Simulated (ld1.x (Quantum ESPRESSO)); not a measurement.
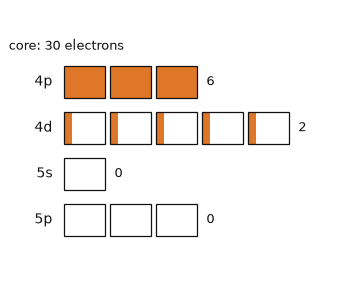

The valence shells of the reference configuration: a box for each of the 2l + 1 orbitals, shaded by the share of the shell that is filled, with the electron count at the right.

**Pseudopotential generation: Zr (part 1 of 2)**

System: zirconium (Zr, Z = 40), core [Ar] 3d10 4s2, reference valence 4p6 4d2 5s0 5p0 (an ion of charge +2), valence charge 10.
Method: PAW potential, LDA (PZ), scalar-relativistic, made with ld1.x (Quantum ESPRESSO) 7.5.

### Input file
```
 &input
   title='Zr', zed=40., rel=1, dft='PZ', iswitch=3,
   config='[Kr] 4d2 5s0 5p0',
   nld=3, rlderiv=3.40, eminld=-5.0, emaxld=5.0, deld=0.02
 /
 &inputp
   pseudotype=3, lpaw=.true., tm=.true., lloc=-1, rcloc=2.60,
   nlcc=.true., new_core_ps=.true.,
   which_augfun='BG', rmatch_augfun=1.15,
   file_pseudopw='Zr.UPF', file_wfcaegen='ae.wfc', file_wfcncgen='nc.wfc', file_beta='beta', file_chi='chi', file_wfcusgen='us.wfc'
 /
6
5S  1  0   0.00   0.00  2.70  3.15  0.0
5S  1  0   0.00  -0.70  2.70  3.15  0.0
4P  2  1   6.00   0.00  1.75  2.05  0.0
5P  3  1   0.00   0.00  1.75  2.05  0.0
4D  3  2   2.00   0.00  1.50  1.75  0.0
4D  3  2   0.00   3.80  1.50  1.75  0.0
 &test
   configts(1)='4p6 4d2 5s0 5p0'
 /
```

### Input of the test run
```
 &input
   title='Zr', zed=40., rel=1, dft='PZ', iswitch=2,
   config='[Kr] 4d2 5s0 5p0'
 /
 &test
   file_pseudo='Zr.UPF', nconf=10,
   configts(1)='4p6 4d2 5s0 5p0',
   configts(2)='4p6 4d2 5s2 5p0',
   configts(3)='4p6 4d2 5s1 5p0',
   configts(4)='4p6 4d1 5s0 5p0',
   configts(5)='4p6 4d2 5s1 5p1',
   configts(6)='4p6 4d2.5 5s1.5 5p0',
   configts(7)='4p6 4d0 5s0 5p0',
   configts(8)='4p6 4d2 5s0 5p1',
   configts(9)='4p6 4d2 5s0 5p0', lsdts(9)=1,
   configts(10)='4p6 4d2 5s2 5p0', lsdts(10)=1
 /
```

Hardware: 1 CPU thread, shared host.

Launched with:
```bash
ld1.x < Zr.in > Zr.out
```

### Output
```
     Program LD1 v.7.5
     --------------------------- All-electron run ----------------------------

     Zr
     scalar relativistic calculation

     atomic number is 40.00
     dft =PZ   lsd =0 sic =0 latt =0  beta=0.20 tr2=1.0E-14
     Exchange-correlation= PZ
                           (   1   1   0   0   0   0   0)
     mesh =1225 r(mesh) = 100.59681 a.u. xmin = -7.00 dx = 0.01250
     1 Ry =  13.60569312 eV, c = 137.03599908

     n l     nl                  e(Ry)          e(Ha)          e(eV)
     1 0     1S 1( 2.00)     -1309.3019      -654.6510    -17813.9600
     2 0     2S 1( 2.00)      -182.3859       -91.1930     -2481.4867
     2 1     2P 1( 6.00)      -162.8915       -81.4457     -2216.2517
     3 0     3S 1( 2.00)       -30.7461       -15.3731      -418.3224
     3 1     3P 1( 6.00)       -24.3959       -12.1979      -331.9228
     4 0     4S 1( 2.00)        -5.0791        -2.5395       -69.1045
     4 1     4P 1( 6.00)        -3.4584        -1.7292       -47.0543
     3 2     3D 1(10.00)       -13.9368        -6.9684      -189.6194
     4 2     4D 1( 2.00)        -1.2872        -0.6436       -17.5131
     5 0     5S 1( 0.00)        -1.1961        -0.5981       -16.2741
     5 1     5P 1( 0.00)        -0.8633        -0.4317       -11.7460

     final scf error:  9.1E-15 reached in  26 iterations

     Etot =   -7187.679100 Ry,   -3593.839550 Ha,  -97793.356098 eV

     Ekin =    7388.346816 Ry,    3694.173408 Ha,  100523.579469 eV
     Encl =  -17274.468193 Ry,   -8637.234096 Ha, -235031.113096 eV
     Eh   =    2917.568775 Ry,    1458.784388 Ha,   39695.545420 eV
     Exc  =    -219.126498 Ry,    -109.563249 Ha,   -2981.367891 eV

     normalization and overlap integrals

     s(1S/1S) =  1.000000  <r> =   0.0371  <r2> =    0.0019  r(max) =   0.0241
     s(2S/2S) =  1.000000  <r> =   0.1628  <r2> =    0.0312  r(max) =   0.1368
     s(2P/2P) =  1.000000  <r> =   0.1418  <r2> =    0.0246  r(max) =   0.1093
     s(3S/3S) =  1.000000  <r> =   0.4594  <r2> =    0.2420  r(max) =   0.4111
     s(3P/3P) =  1.000000  <r> =   0.4628  <r2> =    0.2497  r(max) =   0.4010
     s(4S/4S) =  1.000000  <r> =   1.2106  <r2> =    1.6632  r(max) =   1.0764
     s(4P/4P) =  1.000000  <r> =   1.3630  <r2> =    2.1312  r(max) =   1.1748
     s(3D/3D) =  1.000000  <r> =   0.4528  <r2> =    0.2481  r(max) =   0.3451
     s(4D/4D) =  1.000000  <r> =   2.0088  <r2> =    4.7990  r(max) =   1.5662
     s(5S/5S) =  1.000000  <r> =   3.1452  <r2> =   11.0959  r(max) =   2.8183
     s(5P/5P) =  1.000000  <r> =   3.7537  <r2> =   15.8459  r(max) =   3.3572

     ------------------------ End of All-electron run ------------------------

     --------------------- Generating PAW atomic setup --------------------

      Generating local potential from pseudized AE potential:
      Matching radius rcloc =   2.6000

      Local pseudo, rcloc= 2.615 Estimated cut-off energy=     3.37 Ry

      Computing core charge for nlcc:

       r > 0.85 : true rho core
      Core charge pseudized with two Bessel functions
      Integrated core pseudo-charge :  13.12
      Wfc-us  5S rcutus= 3.115  Estimated cut-off energy=     4.79 Ry
      Wfc-us  5S rcutus= 3.115  Estimated cut-off energy=     5.69 Ry
      Wfc-us  4P rcutus= 2.036  Estimated cut-off energy=    20.28 Ry
      Wfc-us  5P rcutus= 2.036  Estimated cut-off energy=    37.41 Ry
      Wfc-us  4D rcutus= 1.753  Estimated cut-off energy=    36.49 Ry
      Wfc-us  4D rcutus= 1.753  Estimated cut-off energy=    64.49 Ry

     Required augmentation: BG   radius:    1.150000
     Message from routine us2paw:
     WARNING: using Bloechl style augmentation functions is not a good idea, as analytical overlap are not implemented in pwscf: use BESSEL or GAUSS instead.
     Message from routine us2paw:
     WARNING: using Bloechl style augmentation functions is not a good idea, as analytical overlap are not implemented in pwscf: use BESSEL or GAUSS instead.
     Message from routine us2paw:
     WARNING: using Bloechl style augmentation functions is not a good idea, as analytical overlap are not implemented in pwscf: use BESSEL or GAUSS instead.
     Message from routine us2paw:
     WARNING: using Bloechl style augmentation functions is not a good idea, as analytical overlap are not implemented in pwscf: use BESSEL or GAUSS instead.
     Message from routine us2paw:
     WARNING: using Bloechl style augmentation functions is not a good idea, as analytical overlap are not implemented in pwscf: use BESSEL or GAUSS instead.
     Message from routine us2paw:
     WARNING: using Bloechl style augmentation functions is not a good idea, as analytical overlap are not implemented in pwscf: use BESSEL or GAUSS instead.
     Message from routine us2paw:
     WARNING: using Bloechl style augmentation functions is not a good idea, as analytical overlap are not implemented in pwscf: use BESSEL or GAUSS instead.
     Message from routine us2paw:
     WARNING: using Bloechl style augmentation functions is not a good idea, as analytical overlap are not implemented in pwscf: use BESSEL or GAUSS instead.
     Message from routine us2paw:
     WARNING: using Bloechl style augmentation functions is not a good idea, as analytical overlap are not implemented in pwscf: use BESSEL or GAUSS instead.
     Message from routine us2paw:
     WARNING: using Bloechl style augmentation functions is not a good idea, as analytical overlap are not implemented in pwscf: use BESSEL or GAUSS instead.
     Message from routine us2paw:
     WARNING: using Bloechl style augmentation functions is not a good idea, as analytical overlap are not implemented in pwscf: use BESSEL or GAUSS instead.
     Message from routine us2paw:
     WARNING: using Bloechl style augmentation functions is not a good idea, as analytical overlap are not implemented in pwscf: use BESSEL or GAUSS instead.
     Message from routine us2paw:
     WARNING: using Bloechl style augmentation functions is not a good idea, as analytical overlap are not implemented in pwscf: use BESSEL or GAUSS instead.
     Message from routine us2paw:
     WARNING: using Bloechl style augmentation functions is not a good idea, as analytical overlap are not implemented in pwscf: use BESSEL or GAUSS instead.
     Message from routine us2paw:
     WARNING: using Bloechl style augmentation functions is not a good idea, as analytical overlap are not implemented in pwscf: use BESSEL or GAUSS instead.
     Message from routine us2paw:
     WARNING: using Bloechl style augmentation functions is not a good idea, as analytical overlap are not implemented in pwscf: use BESSEL or GAUSS instead.
     Message from routine us2paw:
     WARNING: using Bloechl style augmentation functions is not a good idea, as analytical overlap are not implemented in pwscf: use BESSEL or GAUSS instead.
     Message from routine us2paw:
     WARNING: using Bloechl style augmentation functions is not a good idea, as analytical overlap are not implemented in pwscf: use BESSEL or GAUSS instead.
     Message from routine us2paw:
     WARNING: using Bloechl style augmentation functions is not a good idea, as analytical overlap are not implemented in pwscf: use BESSEL or GAUSS instead.
     Message from routine us2paw:
     WARNING: using Bloechl style augmentation functions is not a good idea, as analytical overlap are not implemented in pwscf: use BESSEL or GAUSS instead.
     Message from routine us2paw:
     WARNING: using Bloechl style augmentation functions is not a good idea, as analytical overlap are not implemented in pwscf: use BESSEL or GAUSS instead.
     Message from routine us2paw:
     WARNING: using Bloechl style augmentation functions is not a good idea, as analytical overlap are not implemented in pwscf: use BESSEL or GAUSS instead.
     Message from routine us2paw:
     WARNING: using Bloechl style augmentation functions is not a good idea, as analytical overlap are not implemented in pwscf: use BESSEL or GAUSS instead.
     Message from routine us2paw:
     WARNING: using Bloechl style augmentation functions is not a good idea, as analytical overlap are not implemented in pwscf: use BESSEL or GAUSS instead.
     Message from routine us2paw:
     WARNING: using Bloechl style augmentation functions is not a good idea, as analytical overlap are not implemented in pwscf: use BESSEL or GAUSS instead.
     Message from routine us2paw:
     WARNING: using Bloechl style augmentation functions is not a good idea, as analytical overlap are not implemented in pwscf: use BESSEL or GAUSS instead.
     Gaussians generated with zeta:    23.396148

     Estimated PAW energy = -267.117888 Ryd

     The PAW screened D coefficients
     1.22374     0.97372     0.00000     0.00000     0.00000     0.00000
     0.97372     0.77720     0.00000     0.00000     0.00000     0.00000
     0.00000     0.00000    -1.80360    -0.37976     0.00000     0.00000
     0.00000     0.00000    -0.37976    -0.41513     0.00000     0.00000
     0.00000     0.00000     0.00000     0.00000    -0.95070    -0.96694
     0.00000     0.00000     0.00000     0.00000    -0.96694    -1.96769

     The PAW descreened D coefficients (US)
    -0.15092    -0.12353     0.00000     0.00000     0.00000     0.00000
    -0.12353    -0.09888     0.00000     0.00000     0.00000     0.00000
     0.00000     0.00000    -1.39597    -1.06058     0.00000     0.00000
     0.00000     0.00000    -1.06058    -1.13584     0.00000     0.00000
     0.00000     0.00000     0.00000     0.00000    -0.85465    -1.06000
     0.00000     0.00000     0.00000     0.00000    -1.06000    -2.39892

     ------------------- End of pseudopotential generation -------------------

     --------------------------- All-electron run ----------------------------

     Zr
     scalar relativistic calculation

     atomic number is 40.00
     dft = SLA  PZ   NOGX NOGC   lsd =0 sic =0 latt =0  beta=0.20 tr2=1.0E-14
     Exchange-correlation=  SLA  PZ   NOGX NOGC
                           (   1   1   0   0   0   0   0)
     mesh =1225 r(mesh) = 100.59681 a.u. xmin = -7.00 dx = 0.01250
     1 Ry =  13.60569312 eV, c = 137.03599908

     n l     nl                  e(Ry)          e(Ha)          e(eV)
     1 0     1S 1( 2.00)     -1309.3019      -654.6510    -17813.9600
     2 0     2S 1( 2.00)      -182.3859       -91.1930     -2481.4867
     2 1     2P 1( 6.00)      -162.8915       -81.4457     -2216.2517
     3 0     3S 1( 2.00)       -30.7461       -15.3731      -418.3224
     3 1     3P 1( 6.00)       -24.3959       -12.1979      -331.9228
     4 0     4S 1( 2.00)        -5.0791        -2.5395       -69.1045
     4 1     4P 1( 6.00)        -3.4584        -1.7292       -47.0543
     3 2     3D 1(10.00)       -13.9368        -6.9684      -189.6194
     4 2     4D 1( 2.00)        -1.2872        -0.6436       -17.5131
     5 0     5S 1( 0.00)        -1.1961        -0.5981       -16.2741
     5 1     5P 1( 0.00)        -0.8633        -0.4317       -11.7460

     final scf error:  9.1E-15 reached in  26 iterations

     Etot =   -7187.679100 Ry,   -3593.839550 Ha,  -97793.356098 eV

     Ekin =    7388.346816 Ry,    3694.173408 Ha,  100523.579469 eV
     Encl =  -17274.468193 Ry,   -8637.234096 Ha, -235031.113096 eV
     Eh   =    2917.568775 Ry,    1458.784388 Ha,   39695.545420 eV
     Exc  =    -219.126498 Ry,    -109.563249 Ha,   -2981.367891 eV

     normalization and overlap integrals

     s(1S/1S) =  1.000000  <r> =   0.0371  <r2> =    0.0019  r(max) =   0.0241
     s(2S/2S) =  1.000000  <r> =   0.1628  <r2> =    0.0312  r(max) =   0.1368
     s(2P/2P) =  1.000000  <r> =   0.1418  <r2> =    0.0246  r(max) =   0.1093
     s(3S/3S) =  1.000000  <r> =   0.4594  <r2> =    0.2420  r(max) =   0.4111
     s(3P/3P) =  1.000000  <r> =   0.4628  <r2> =    0.2497  r(max) =   0.4010
     s(4S/4S) =  1.000000  <r> =   1.2106  <r2> =    1.6632  r(max) =   1.0764
     s(4P/4P) =  1.000000  <r> =   1.3630  <r2> =    2.1312  r(max) =   1.1748
     s(3D/3D) =  1.000000  <r> =   0.4528  <r2> =    0.2481  r(max) =   0.3451
     s(4D/4D) =  1.000000  <r> =   2.0088  <r2> =    4.7990  r(max) =   1.5662
     s(5S/5S) =  1.000000  <r> =   3.1452  <r2> =   11.0959  r(max) =   2.8183
     s(5P/5P) =  1.000000  <r> =   3.7537  <r2> =   15.8459  r(max) =   3.3572

     ------------------------ End of All-electron run ------------------------

     Computing logarithmic derivative in   3.42085
     Computing logarithmic derivative in   3.42085
     Computing the partial wave expansion
     R is outside the sphere for l=    0 j= 0.00
     R is outside the sphere for l=    0 j= 0.00
     R is outside the sphere for l=    1 j= 0.00
     R is outside the sphere for l=    1 j= 0.00
     R is outside the sphere for l=    2 j= 0.00
     R is outside the sphere for l=    2 j= 0.00

     ---------------------- Testing the pseudopotential ----------------------

     Zr
     scalar relativistic calculation

     atomic number is 40.00   valence charge is 10.00
     dft = SLA  PZ   NOGX NOGC   lsd =0 sic =0 latt =0  beta=0.20 tr2=1.0E-14
     mesh =1225 r(mesh) = 100.59681 xmin = -7.00 dx = 0.01250

     n l     nl             e AE (Ry)        e PS (Ry)    De AE-PS (Ry)
     2 1     4P   1( 6.00)       -3.45843       -3.45843       -0.00000
     3 2     4D   1( 2.00)       -1.28719       -1.28719        0.00000
     1 0     5S   1( 0.00)       -1.19612       -1.19612        0.00000
     3 1     5P   1( 0.00)       -0.86332       -0.86331       -0.00000

     eps = 1.8E-16  iter =  3

     Etot =   -7187.679100 Ry,   -3593.839550 Ha,  -97793.356098 eV
     Etotps =  -267.117888 Ry,    -133.558944 Ha,   -3634.324006 eV

     Ekin =     100.378188 Ry,      50.189094 Ha,    1365.714822 eV
     Encl =    -186.629326 Ry,     -93.314663 Ha,   -2539.221334 eV
     Ehrt =      38.259748 Ry,      19.129874 Ha,     520.550397 eV
     Ecxc =    -219.126498 Ry,    -109.563249 Ha,   -2981.367890 eV
     (Ecc =     -34.371477 Ry,     -17.185738 Ha,    -467.647765 eV)

     ---------------------- End of pseudopotential test ----------------------
```

(Continued in part 2.) Outcome of the run: generated.

Cost: the run behind this took 1.1 s of wall time on one thread (processor not recorded).
